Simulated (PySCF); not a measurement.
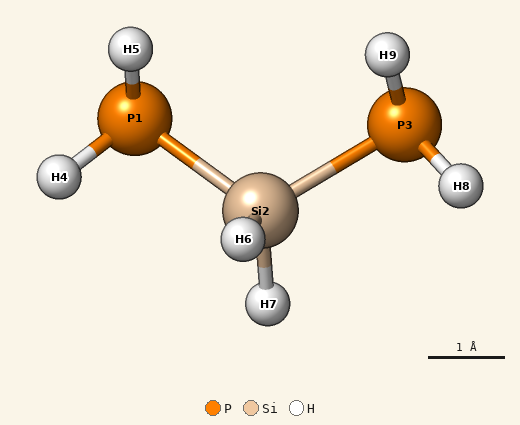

*The structure as given in the input (ball-and-stick view, seen at a tilt; atoms are numbered from 1 in the order of the input).*

Bond lengths as drawn: H–P 1.38 Å, H–Si 1.47 Å and P–Si 2.24 Å.

## Run report: SiP2H6, excited-state calculation

- system: SiP2H6, SMILES P[SiH2]P
- method: TDDFT PBE0/def2-SVPD, vertical, gas phase, core orbitals frozen in the response (PySCF 2.14.0)

The geometry comes from this level: GFN2-xTB.

Input:
```
{"job": {"kind": "uv", "xc": "PBE0", "basis": "def2-SVPD", "nstates": 6, "ntriplets": 2}, "charge": 0, "multiplicity": 1}
P     -1.811277     0.373204    -0.714445
Si     0.008288    -0.630089     0.132553
P      1.808249     0.407681    -0.714432
H     -2.692224    -0.262187     0.139700
H     -1.737790     1.493306     0.095747
H      0.008812    -0.697879     1.603575
H      0.021656    -2.005639    -0.375540
H      2.700129    -0.203139     0.146218
H      1.707718     1.530736     0.088682
```

The first line tells a small driver script what to run in PySCF; the rest is the geometry in Å.

Launch command:
```bash
OMP_NUM_THREADS=1 python <driver script> task.json out
```

Output:
```
coarse grid: 8592 points
cycle   1  E = -975.0034829276  dE = -5.494e-02  |g| = 1.308e-01  |ddm| = 3.122e+00
cycle   2  E = -975.0056225284  dE = -2.140e-03  |g| = 1.085e-01  |ddm| = 5.483e-01
cycle   3  E = -975.0097180571  dE = -4.096e-03  |g| = 1.976e-02  |ddm| = 2.340e-01
cycle   4  E = -975.0098737092  dE = -1.557e-04  |g| = 5.269e-03  |ddm| = 4.758e-02
cycle   5  E = -975.0098853337  dE = -1.162e-05  |g| = 1.312e-03  |ddm| = 1.277e-02
cycle   6  E = -975.0098859354  dE = -6.017e-07  |g| = 3.768e-04  |ddm| = 2.750e-03
final grid: 68016 points
cycle   7  E = -975.1179748420  dE = -8.779e-06  |g| = 1.979e-03  |ddm| = 5.650e-02
cycle   8  E = -975.1179749355  dE = -9.345e-08  |g| = 1.836e-03  |ddm| = 7.112e-03
cycle   9  E = -975.1179761029  dE = -1.167e-06  |g| = 2.251e-04  |ddm| = 3.722e-03
cycle  10  E = -975.1179761249  dE = -2.199e-08  |g| = 2.838e-05  |ddm| = 4.818e-04
cycle  11  E = -975.1179761252  dE = -3.135e-10  |g| = 1.154e-05  |ddm| = 8.243e-05
```

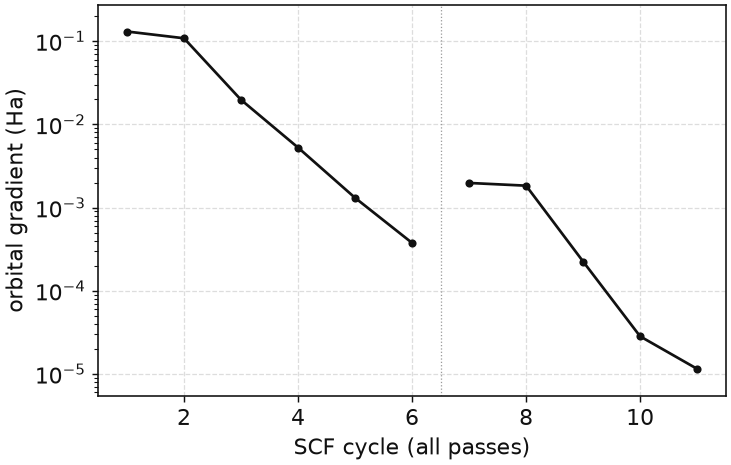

*Convergence of the self-consistent field: orbital gradient against the SCF cycle. The dotted line marks the change from a coarse to the final integration grid.*

The first 6 cycles use a coarse grid, the final grid takes over at cycle 7, and the field converges after 11 cycles in all.

```
converged SCF energy = -975.1179761252

Static polarisability (au): isotropic 83.393, principal 68.978 79.211 101.991

Singlet excitations
state   eV       nm        f      main configurations
  1   6.3423    195.5   0.00135   H-1->L+1 0.71, H->L+2 0.18
  2   6.3587    195.0   0.00865   H->L+1 0.59, H->L 0.37
  3   6.4547    192.1   0.01238   H->L 0.39, H->L+1 0.21, H-1->L+2 0.14
  4   6.4564    192.0   0.00437   H-1->L 0.41, H->L+2 0.32, H->L 0.12
  5   6.7322    184.2   0.22804   H->L+2 0.36, H-1->L 0.35, H-1->L+1 0.23
  6   6.7794    182.9   0.12615   H-1->L+2 0.42, H->L+3 0.37

Triplet excitations (Tamm-Dancoff, eV): 5.5130 5.5761
```

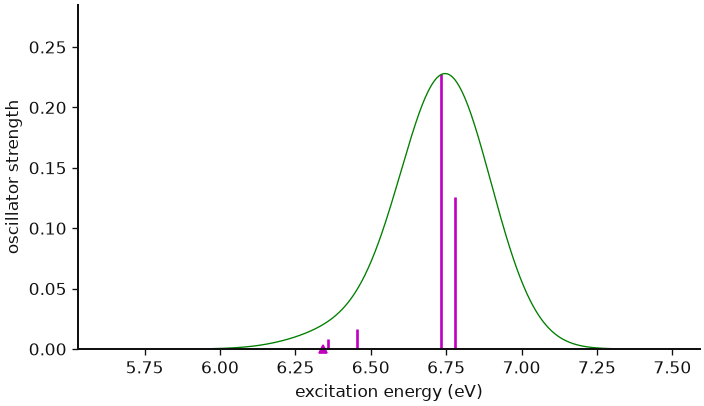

*Computed excitations as sticks (degenerate states added up, dark ones marked on the axis), with a Gaussian envelope of 0.35 eV full width at half maximum, scaled to the tallest.*

Of the 6 states the lowest lies at 6.34 eV (f = 0.001); the strongest line is at 6.73 eV, or 184 nm (f = 0.228).

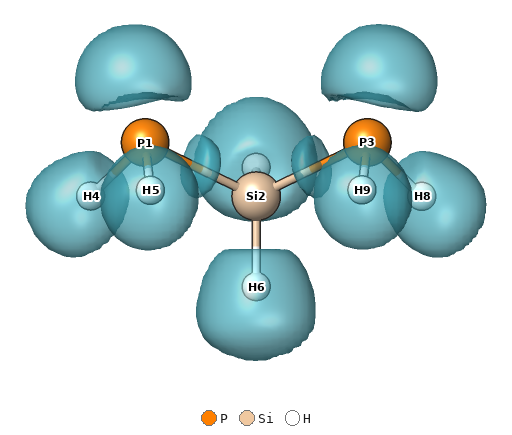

*Isosurface of the ELF at 0.9 (cyan), seen from the side. Core shells and regions of very low density are left out.*

Values along the shortest contacts: P–H (1.38 Å): the ELF climbs to about 1 towards the hydrogen, as it does in any bond to H.

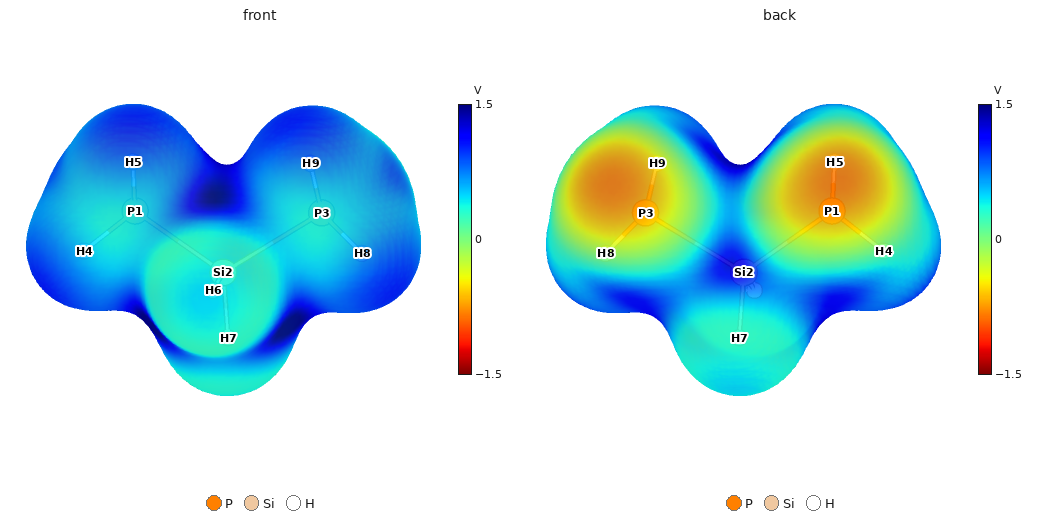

*The electrostatic potential painted on the density surface at 0.004 e/bohr³, seen face on and from behind; red is negative and blue positive.*

Summary:

- outcome: converged
- total energy: −975.117976 hartree
- HOMO: −7.54 eV
- LUMO: −0.06 eV
- dipole moment: 1.39 D
- mean polarisability: 83.39 a.u.
- lowest singlet excitation: 6.34 eV
- hardware: 1 CPU thread, shared host
- wall time: 8.9 s
- peak memory: 0.52 GiB

Hardware: one thread of Arm Neoverse V1. The machine was shared with other jobs.
